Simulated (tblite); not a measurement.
C7H8N2S: geometry relaxation (part 1 of 2)

C7H8N2S, SMILES C#CCn1nccc1SC, computed with GFN2-xTB geometry optimisation, gas phase (tblite 0.8.0).

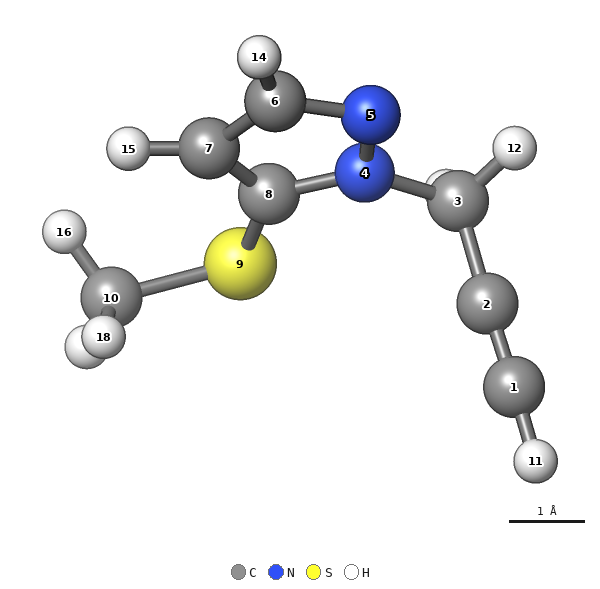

Figure 1. The input geometry (ball-and-stick view, seen at a tilt; atoms are numbered from 1 in the order of the input).

## Input file
```
{"job": {"kind": "relax", "xc": "GFN2-xTB", "basis": "xTB"}, "charge": 0, "multiplicity": 1}
C      2.547600     1.803200     1.771900
C      2.193800     0.714900     1.406600
C      1.793000    -0.637100     0.988300
N      0.928900    -0.604400    -0.207600
N      1.477700    -0.904600    -1.399500
C      0.448200    -0.813400    -2.256800
C     -0.751300    -0.481100    -1.613600
C     -0.415700    -0.358800    -0.275500
S     -1.374100     0.001800     1.124100
C     -2.886600     0.696400     0.407000
H      2.836500     2.778500     2.081600
H      2.658400    -1.245600     0.742800
H      1.237200    -1.158800     1.787300
H      0.630200    -0.996300    -3.309700
H     -1.726600    -0.353500    -2.063100
H     -3.412500    -0.054300    -0.177000
H     -3.544600     1.031700     1.209600
H     -2.649000     1.554200    -0.227800
```

The first line tells a small driver script what to run in tblite; the rest is the geometry in Å.

Hardware: 1 CPU thread, shared host.

Launched with:
```bash
OMP_NUM_THREADS=1 python <driver script> task.json out
```

## The program's output
```
step      E/eV     max force
  0    -763.73871    2.029
  1    -763.81147    0.563
  2    -763.82360    0.791
  3    -763.82768    1.215
  4    -763.84070    0.294
  5    -763.84756    0.311
  6    -763.85121    0.207
  7    -763.85319    0.100
  8    -763.85487    0.130
  9    -763.85616    0.127
 10    -763.85723    0.096
 11    -763.85835    0.091
 12    -763.85955    0.108
 13    -763.86068    0.114
 14    -763.86161    0.084
 15    -763.86236    0.069
 16    -763.86310    0.079
 17    -763.86393    0.087
 18    -763.86482    0.114
 19    -763.86559    0.097
 20    -763.86615    0.053
 21    -763.86656    0.044
 22    -763.86696    0.064
 23    -763.86742    0.082
 24    -763.86790    0.065
 25    -763.86837    0.047
 26    -763.86884    0.045
 27    -763.86933    0.078
 28    -763.86980    0.082
 29    -763.87020    0.051
 30    -763.87052    0.044
 31    -763.87085    0.045
 32    -763.87124    0.077
 33    -763.87164    0.079
 34    -763.87199    0.054
 35    -763.87232    0.054
 36    -763.87271    0.064
 37    -763.87319    0.072
 38    -763.87371    0.082
 39    -763.87422    0.069
 40    -763.87467    0.047
 41    -763.87501    0.034
 42    -763.87522    0.028
 43    -763.87536    0.029
 44    -763.87548    0.029
 45    -763.87563    0.033
 46    -763.87581    0.031
 47    -763.87600    0.028
 48    -763.87617    0.028
 49    -763.87629    0.025
 50    -763.87636    0.018
 51    -763.87642    0.015
 52    -763.87646    0.014
 53    -763.87649    0.016
 54    -763.87652    0.013
 55    -763.87654    0.009
```

## Trajectory as extended XYZ (Å, eV, eV/Å), 27 of the 56 frames kept, from step=0 to step=55
```
18
Properties=species:S:1:pos:R:3:forces:R:3 step=0 energy=-763.73871
C     2.5476    1.8032    1.7719   -0.1050  -0.0610  -0.0810
C     2.1938    0.7149    1.4066    0.0060  -0.2440   0.0700
C     1.7930   -0.6371    0.9883   -0.8900   0.3820  -0.2520
N     0.9289   -0.6044   -0.2076    0.6090  -0.1620   0.6100
N     1.4777   -0.9046   -1.3995   -1.9660   0.5010  -0.0390
C     0.4482   -0.8134   -2.2568    0.9200  -0.1720   0.0840
C    -0.7513   -0.4811   -1.6136   -0.0120  -0.0210  -0.2180
C    -0.4157   -0.3588   -0.2755    0.9290  -0.1380  -0.6290
S    -1.3741    0.0018    1.1241   -0.0830   0.1110   0.5440
C    -2.8866    0.6964    0.4070   -0.2450   0.2530  -0.3810
H     2.8365    2.7785    2.0816   -0.1350  -0.4920  -0.1630
H     2.6584   -1.2456    0.7428    0.2240   0.0780  -0.1880
H     1.2372   -1.1588    1.7873    0.0880   0.3460  -0.0400
H     0.6302   -0.9963   -3.3097   -0.1700   0.0610   0.3720
H    -1.7266   -0.3535   -2.0631    0.3570  -0.0520   0.1270
H    -3.4125   -0.0543   -0.1770    0.0730  -0.0860   0.0040
H    -3.5446    1.0317    1.2096    0.3040  -0.1380   0.0660
H    -2.6490    1.5542   -0.2278    0.0940  -0.1650   0.1160
18
Properties=species:S:1:pos:R:3:forces:R:3 step=2 energy=-763.82360
C     2.5430    1.7966    1.7679    0.0680   0.4460   0.0950
C     2.1943    0.7117    1.4096   -0.2490  -0.7300  -0.1760
C     1.7774   -0.6304    0.9821    0.0360   0.0500  -0.0140
N     0.9363   -0.6075   -0.1968   -0.1730  -0.0010  -0.0190
N     1.4470   -0.8946   -1.3944    0.0820   0.0520   0.0260
C     0.4558   -0.8149   -2.2585   -0.0800   0.0530   0.1300
C    -0.7470   -0.4822   -1.6183    0.0280   0.0090  -0.0370
C    -0.3976   -0.3602   -0.2866   -0.0540   0.1160   0.1660
S    -1.3749    0.0047    1.1342    0.0450   0.0670  -0.0520
C    -2.8920    0.7009    0.3989    0.0120  -0.0450  -0.0520
H     2.8333    2.7661    2.0775   -0.0750  -0.3240  -0.1020
H     2.6608   -1.2404    0.7385   -0.0920   0.2480  -0.0820
H     1.2384   -1.1490    1.7871   -0.0310   0.2420   0.0440
H     0.6270   -0.9953   -3.3010   -0.0030  -0.0200   0.0200
H    -1.7182   -0.3547   -2.0601    0.1540  -0.0210   0.0620
H    -3.4106   -0.0571   -0.1774    0.0360  -0.0970  -0.0420
H    -3.5361    1.0280    1.2117    0.1810  -0.0740   0.0790
H    -2.6456    1.5515   -0.2261    0.1150   0.0290  -0.0460
18
Properties=species:S:1:pos:R:3:forces:R:3 step=4 energy=-763.84070
C     2.5371    1.7912    1.7633   -0.0960  -0.1190  -0.0780
C     2.1903    0.7005    1.4099   -0.0600  -0.0250  -0.0260
C     1.7741   -0.6287    0.9790   -0.0660  -0.0530   0.0320
N     0.9303   -0.6085   -0.1949    0.0170   0.0300  -0.0090
N     1.4446   -0.8897   -1.3896    0.0970  -0.0150  -0.0860
C     0.4516   -0.8128   -2.2558    0.2200  -0.0080   0.0540
C    -0.7432   -0.4821   -1.6197   -0.0780   0.0840   0.2710
C    -0.3954   -0.3554   -0.2834   -0.2640   0.0880   0.0170
S    -1.3731    0.0086    1.1350    0.0060   0.0670  -0.0630
C    -2.8929    0.7001    0.3942    0.1380  -0.0660  -0.0070
H     2.8301    2.7516    2.0729   -0.0040  -0.0710  -0.0180
H     2.6574   -1.2279    0.7335    0.0090   0.0870  -0.1100
H     1.2372   -1.1355    1.7892   -0.0640   0.1110   0.0740
H     0.6259   -0.9958   -3.2969   -0.0020  -0.0160   0.0000
H    -1.7096   -0.3559   -2.0569   -0.0550   0.0110  -0.0320
H    -3.4084   -0.0623   -0.1794    0.0330  -0.0560  -0.0350
H    -3.5254    1.0235    1.2158    0.1060  -0.0460   0.0570
H    -2.6394    1.5519   -0.2277    0.0630  -0.0040  -0.0390
18
Properties=species:S:1:pos:R:3:forces:R:3 step=6 energy=-763.85121
C     2.5285    1.7823    1.7564    0.0220   0.2020   0.0390
C     2.1846    0.6926    1.4088   -0.1090  -0.1290  -0.0980
C     1.7680   -0.6303    0.9778   -0.0500  -0.0380   0.0130
N     0.9260   -0.6073   -0.1941    0.0230   0.0410   0.0210
N     1.4471   -0.8868   -1.3882    0.0280  -0.0090   0.0830
C     0.4563   -0.8109   -2.2510   -0.0490   0.0320  -0.0300
C    -0.7437   -0.4786   -1.6122    0.0240   0.0290  -0.0200
C    -0.4021   -0.3487   -0.2797    0.0440  -0.0160  -0.0420
S    -1.3716    0.0147    1.1339    0.0170   0.0420   0.0700
C    -2.8875    0.6969    0.3905    0.0620  -0.0190  -0.0010
H     2.8278    2.7383    2.0689    0.0040  -0.0150  -0.0050
H     2.6557   -1.2157    0.7244    0.0140  -0.0300  -0.0750
H     1.2327   -1.1216    1.7949   -0.0810  -0.0300   0.0820
H     0.6251   -0.9969   -3.2939   -0.0070   0.0010   0.0410
H    -1.7064   -0.3562   -2.0562   -0.0940   0.0230  -0.0470
H    -3.4047   -0.0682   -0.1822    0.0620   0.0090   0.0030
H    -3.5123    1.0179    1.2208    0.0760  -0.0380  -0.0210
H    -2.6323    1.5513   -0.2305    0.0140  -0.0540  -0.0140
18
Properties=species:S:1:pos:R:3:forces:R:3 step=8 energy=-763.85487
C     2.5226    1.7808    1.7523   -0.0450  -0.0530  -0.0320
C     2.1779    0.6892    1.4053   -0.0090   0.1290   0.0090
C     1.7626   -0.6339    0.9786    0.0090  -0.0120   0.0440
N     0.9244   -0.6046   -0.1928   -0.0060  -0.0040   0.0200
N     1.4482   -0.8856   -1.3842   -0.0540  -0.0020   0.0040
C     0.4570   -0.8081   -2.2486   -0.0360   0.0190   0.0010
C    -0.7442   -0.4750   -1.6115   -0.0080   0.0240  -0.0510
C    -0.4025   -0.3461   -0.2788    0.0170  -0.0100  -0.0230
S    -1.3690    0.0200    1.1372    0.0790   0.0010   0.0340
C    -2.8813    0.6941    0.3886    0.0340  -0.0080   0.0120
H     2.8272    2.7323    2.0670    0.0150   0.0570   0.0090
H     2.6548   -1.2113    0.7158   -0.0520  -0.0520  -0.0070
H     1.2259   -1.1165    1.8020   -0.0310  -0.0660   0.0050
H     0.6243   -0.9974   -3.2904    0.0050   0.0050   0.0190
H    -1.7088   -0.3550   -2.0579   -0.0110   0.0190  -0.0090
H    -3.3990   -0.0708   -0.1835    0.0620  -0.0030   0.0080
H    -3.5014    1.0130    1.2221    0.0180  -0.0090  -0.0200
H    -2.6277    1.5479   -0.2329    0.0130  -0.0340  -0.0200
18
Properties=species:S:1:pos:R:3:forces:R:3 step=11 energy=-763.85835
C     2.5159    1.7843    1.7489   -0.0050   0.0270   0.0040
C     2.1688    0.6939    1.4013    0.0000  -0.0390   0.0390
C     1.7582   -0.6367    0.9842   -0.0370   0.0450  -0.0360
N     0.9220   -0.6037   -0.1904   -0.0320  -0.0480  -0.0150
N     1.4445   -0.8861   -1.3815   -0.0030  -0.0050  -0.0230
C     0.4544   -0.8040   -2.2469    0.0050  -0.0090  -0.0110
C    -0.7471   -0.4684   -1.6144   -0.0160   0.0140   0.0480
C    -0.4031   -0.3449   -0.2802   -0.0380   0.0250   0.0200
S    -1.3569    0.0245    1.1427    0.0230   0.0100  -0.0210
C    -2.8702    0.6905    0.3898    0.0230  -0.0040   0.0110
H     2.8280    2.7347    2.0659   -0.0230  -0.0010  -0.0280
H     2.6472   -1.2161    0.7097   -0.0610  -0.0050   0.0670
H     1.2175   -1.1223    1.8071    0.0400  -0.0020  -0.0610
H     0.6247   -0.9971   -3.2867    0.0060   0.0090  -0.0190
H    -1.7132   -0.3510   -2.0610    0.0370   0.0240   0.0130
H    -3.3856   -0.0741   -0.1831    0.0550  -0.0540   0.0140
H    -3.4919    1.0086    1.2205   -0.0140   0.0140   0.0060
H    -2.6221    1.5409   -0.2375    0.0400   0.0000  -0.0070
18
Properties=species:S:1:pos:R:3:forces:R:3 step=13 energy=-763.86068
C     2.5096    1.7876    1.7460    0.0170   0.0650   0.0230
C     2.1625    0.6963    1.4024   -0.0150  -0.1120   0.0140
C     1.7520   -0.6349    0.9856   -0.0420   0.0030  -0.0530
N     0.9172   -0.6074   -0.1897    0.0090  -0.0040  -0.0320
N     1.4401   -0.8867   -1.3812    0.0450  -0.0280   0.0010
C     0.4512   -0.8013   -2.2464    0.0140  -0.0150  -0.0310
C    -0.7494   -0.4625   -1.6139   -0.0030  -0.0060   0.0150
C    -0.4056   -0.3422   -0.2804    0.0040   0.0070   0.0160
S    -1.3451    0.0287    1.1460   -0.0640   0.0400   0.0270
C    -2.8602    0.6876    0.3915   -0.0030   0.0040  -0.0010
H     2.8267    2.7370    2.0626   -0.0350  -0.0120  -0.0340
H     2.6355   -1.2205    0.7113    0.0130   0.0160   0.0580
H     1.2144   -1.1274    1.8054    0.0060   0.0280  -0.0200
H     0.6255   -0.9960   -3.2853   -0.0140   0.0180  -0.0190
H    -1.7131   -0.3455   -2.0622   -0.0150   0.0390  -0.0030
H    -3.3699   -0.0815   -0.1814    0.0500  -0.0480   0.0330
H    -3.4858    1.0065    1.2195   -0.0050   0.0120  -0.0120
H    -2.6141    1.5352   -0.2416    0.0370  -0.0060   0.0200
18
Properties=species:S:1:pos:R:3:forces:R:3 step=15 energy=-763.86236
C     2.5042    1.7886    1.7434   -0.0090  -0.0320  -0.0050
C     2.1581    0.6944    1.4055   -0.0020   0.0000   0.0010
C     1.7453   -0.6337    0.9836    0.0230  -0.0370   0.0160
N     0.9138   -0.6103   -0.1911    0.0360   0.0330  -0.0100
N     1.4386   -0.8886   -1.3815    0.0100  -0.0270  -0.0010
C     0.4496   -0.8001   -2.2466    0.0020  -0.0120  -0.0280
C    -0.7504   -0.4588   -1.6127   -0.0110  -0.0080  -0.0380
C    -0.4073   -0.3394   -0.2795    0.0270  -0.0120  -0.0020
S    -1.3400    0.0344    1.1501   -0.0230   0.0230   0.0370
C    -2.8536    0.6858    0.3923   -0.0170   0.0050  -0.0010
H     2.8233    2.7374    2.0578   -0.0290   0.0070  -0.0210
H     2.6277   -1.2216    0.7160    0.0660   0.0050   0.0210
H     1.2123   -1.1281    1.8029   -0.0540   0.0130   0.0230
H     0.6250   -0.9941   -3.2858   -0.0280   0.0200  -0.0100
H    -1.7130   -0.3390   -2.0627   -0.0170   0.0390  -0.0030
H    -3.3553   -0.0904   -0.1781    0.0270  -0.0260   0.0290
H    -3.4814    1.0057    1.2183   -0.0180   0.0140  -0.0260
H    -2.6056    1.5310   -0.2434    0.0140  -0.0060   0.0180
18
Properties=species:S:1:pos:R:3:forces:R:3 step=17 energy=-763.86393
C     2.4994    1.7881    1.7413   -0.0220  -0.0750  -0.0200
C     2.1541    0.6918    1.4082    0.0080   0.0630  -0.0070
C     1.7415   -0.6354    0.9831    0.0550  -0.0320   0.0590
N     0.9138   -0.6105   -0.1933    0.0230   0.0120   0.0200
N     1.4380   -0.8924   -1.3829   -0.0350   0.0020  -0.0130
C     0.4486   -0.8001   -2.2479   -0.0170  -0.0070  -0.0070
C    -0.7514   -0.4563   -1.6135   -0.0160   0.0090  -0.0110
C    -0.4074   -0.3378   -0.2793    0.0170  -0.0030  -0.0040
S    -1.3372    0.0409    1.1558    0.0770  -0.0160  -0.0230
C    -2.8490    0.6845    0.3932   -0.0010  -0.0040   0.0100
H     2.8177    2.7384    2.0518   -0.0270   0.0060  -0.0140
H     2.6265   -1.2223    0.7224    0.0570  -0.0060   0.0030
H     1.2064   -1.1279    1.8021   -0.0640   0.0000   0.0190
H     0.6225   -0.9909   -3.2880   -0.0260   0.0110  -0.0050
H    -1.7146   -0.3301   -2.0636    0.0300   0.0250   0.0130
H    -3.3407   -0.1004   -0.1729   -0.0080  -0.0070   0.0060
H    -3.4798    1.0065    1.2152   -0.0400   0.0180  -0.0160
H    -2.5971    1.5270   -0.2435   -0.0100   0.0020  -0.0080
18
Properties=species:S:1:pos:R:3:forces:R:3 step=19 energy=-763.86559
C     2.4937    1.7870    1.7390   -0.0040  -0.0050  -0.0040
C     2.1489    0.6900    1.4096    0.0010  -0.0070  -0.0180
C     1.7402   -0.6395    0.9864    0.0100  -0.0050   0.0120
N     0.9155   -0.6102   -0.1947    0.0040  -0.0410   0.0140
N     1.4356   -0.8971   -1.3852   -0.0090   0.0210  -0.0100
C     0.4456   -0.8004   -2.2497   -0.0140   0.0030   0.0100
C    -0.7528   -0.4525   -1.6145   -0.0010   0.0250   0.0450
C    -0.4059   -0.3363   -0.2797    0.0150   0.0180   0.0130
S    -1.3286    0.0476    1.1609    0.0790  -0.0150  -0.0550
C    -2.8429    0.6825    0.3954    0.0220  -0.0130   0.0130
H     2.8092    2.7404    2.0438   -0.0300  -0.0060  -0.0130
H     2.6288   -1.2247    0.7305    0.0080  -0.0050   0.0110
H     1.1950   -1.1285    1.8023   -0.0170   0.0050  -0.0110
H     0.6177   -0.9863   -3.2912   -0.0220  -0.0020   0.0080
H    -1.7156   -0.3175   -2.0643    0.0460   0.0110   0.0220
H    -3.3239   -0.1122   -0.1661   -0.0310   0.0190  -0.0080
H    -3.4809    1.0087    1.2101   -0.0250   0.0040  -0.0050
H    -2.5882    1.5220   -0.2444   -0.0310  -0.0060  -0.0220
18
Properties=species:S:1:pos:R:3:forces:R:3 step=21 energy=-763.86656
C     2.4900    1.7859    1.7372    0.0020   0.0280   0.0010
C     2.1459    0.6886    1.4092   -0.0030  -0.0400  -0.0160
C     1.7400   -0.6422    0.9888   -0.0190  -0.0010  -0.0300
N     0.9168   -0.6125   -0.1947    0.0120  -0.0410  -0.0120
N     1.4338   -0.8985   -1.3870    0.0350  -0.0020  -0.0040
C     0.4428   -0.8002   -2.2499    0.0100   0.0140   0.0070
C    -0.7531   -0.4489   -1.6128    0.0170   0.0200   0.0240
C    -0.4036   -0.3345   -0.2793    0.0260   0.0120   0.0150
S    -1.3193    0.0508    1.1613   -0.0100   0.0210   0.0060
C    -2.8383    0.6807    0.3972    0.0120  -0.0070  -0.0010
H     2.8024    2.7412    2.0384   -0.0260   0.0000  -0.0080
H     2.6305   -1.2263    0.7357   -0.0160  -0.0100   0.0190
H     1.1875   -1.1286    1.8020    0.0160   0.0020  -0.0140
H     0.6135   -0.9838   -3.2922   -0.0210  -0.0050   0.0170
H    -1.7137   -0.3095   -2.0633    0.0050   0.0140   0.0160
H    -3.3162   -0.1175   -0.1627   -0.0250   0.0260  -0.0020
H    -3.4825    1.0099    1.2068    0.0170  -0.0150  -0.0040
H    -2.5852    1.5185   -0.2462   -0.0320  -0.0170  -0.0140
18
Properties=species:S:1:pos:R:3:forces:R:3 step=23 energy=-763.86742
C     2.4863    1.7845    1.7349   -0.0140  -0.0030  -0.0130
C     2.1440    0.6861    1.4081    0.0050   0.0100  -0.0060
C     1.7389   -0.6448    0.9887    0.0060  -0.0080  -0.0100
N     0.9188   -0.6178   -0.1955    0.0200   0.0010  -0.0120
N     1.4346   -0.8997   -1.3890    0.0250  -0.0310   0.0010
C     0.4415   -0.7987   -2.2491    0.0240   0.0190  -0.0060
C    -0.7519   -0.4442   -1.6095    0.0190   0.0140  -0.0240
C    -0.3995   -0.3318   -0.2777    0.0180  -0.0060   0.0070
S    -1.3122    0.0550    1.1618   -0.0520   0.0360   0.0520
C    -2.8340    0.6787    0.3984   -0.0180   0.0030  -0.0190
H     2.7945    2.7416    2.0332   -0.0160   0.0120  -0.0010
H     2.6308   -1.2282    0.7414   -0.0100  -0.0300   0.0120
H     1.1825   -1.1279    1.8006    0.0180  -0.0110   0.0000
H     0.6081   -0.9823   -3.2918   -0.0140  -0.0040   0.0040
H    -1.7109   -0.3019   -2.0607   -0.0190   0.0190   0.0160
H    -3.3125   -0.1199   -0.1603   -0.0140   0.0040  -0.0010
H    -3.4823    1.0096    1.2040    0.0410  -0.0190   0.0120
H    -2.5854    1.5146   -0.2490   -0.0170  -0.0070  -0.0120
18
Properties=species:S:1:pos:R:3:forces:R:3 step=25 energy=-763.86837
C     2.4805    1.7834    1.7312   -0.0240  -0.0180  -0.0220
C     2.1416    0.6832    1.4062    0.0110   0.0380   0.0000
C     1.7381   -0.6485    0.9883    0.0350  -0.0100   0.0270
N     0.9227   -0.6240   -0.1972    0.0020   0.0350   0.0140
N     1.4370   -0.9038   -1.3918   -0.0230  -0.0300   0.0100
C     0.4416   -0.7957   -2.2487    0.0110   0.0080  -0.0130
C    -0.7491   -0.4371   -1.6066    0.0090   0.0160  -0.0220
C    -0.3938   -0.3289   -0.2752   -0.0120  -0.0090   0.0000
S    -1.3062    0.0630    1.1655   -0.0180   0.0160   0.0040
C    -2.8295    0.6763    0.3986   -0.0330   0.0090  -0.0240
H     2.7831    2.7432    2.0265   -0.0110   0.0100   0.0020
H     2.6308   -1.2332    0.7498    0.0080  -0.0430  -0.0020
H     1.1772   -1.1282    1.7989    0.0140  -0.0180   0.0130
H     0.6004   -0.9804   -3.2916    0.0070  -0.0030  -0.0220
H    -1.7089   -0.2904   -2.0563    0.0020   0.0190   0.0210
H    -3.3083   -0.1234   -0.1571   -0.0080  -0.0320  -0.0050
H    -3.4796    1.0082    1.2016    0.0300  -0.0050   0.0360
H    -2.5864    1.5092   -0.2536    0.0000   0.0170  -0.0160
18
Properties=species:S:1:pos:R:3:forces:R:3 step=28 energy=-763.86980
C     2.4703    1.7838    1.7241   -0.0100   0.0270  -0.0060
C     2.1394    0.6806    1.4025    0.0180  -0.0370   0.0060
C     1.7412   -0.6552    0.9906    0.0000  -0.0080   0.0020
N     0.9282   -0.6288   -0.1975   -0.0200  -0.0030   0.0170
N     1.4376   -0.9132   -1.3938   -0.0220   0.0120   0.0140
C     0.4425   -0.7908   -2.2498   -0.0200  -0.0260   0.0080
C    -0.7439   -0.4243   -1.6042   -0.0080   0.0080   0.0210
C    -0.3870   -0.3255   -0.2719   -0.0100   0.0230  -0.0100
S    -1.3001    0.0761    1.1690    0.0220  -0.0120  -0.0780
C    -2.8274    0.6740    0.3959   -0.0020  -0.0010   0.0010
H     2.7651    2.7471    2.0171   -0.0130   0.0000  -0.0060
H     2.6317   -1.2470    0.7614    0.0090  -0.0100  -0.0150
H     1.1728   -1.1317    1.7984    0.0220   0.0000   0.0200
H     0.5912   -0.9783   -3.2942    0.0330   0.0050   0.0000
H    -1.7058   -0.2711   -2.0472    0.0140   0.0210   0.0010
H    -3.3040   -0.1322   -0.1530    0.0020  -0.0210   0.0110
H    -3.4718    1.0057    1.2032   -0.0040   0.0120   0.0140
H    -2.5890    1.5039   -0.2624   -0.0110   0.0100  -0.0010
```

The GFN2-xTB geometry optimisation behind this (18 atoms in its input) needed 0.36 s on one thread of Arm Neoverse V2, with a peak memory of 0.18 GiB. The machine was shared with other jobs, which can slow a run.
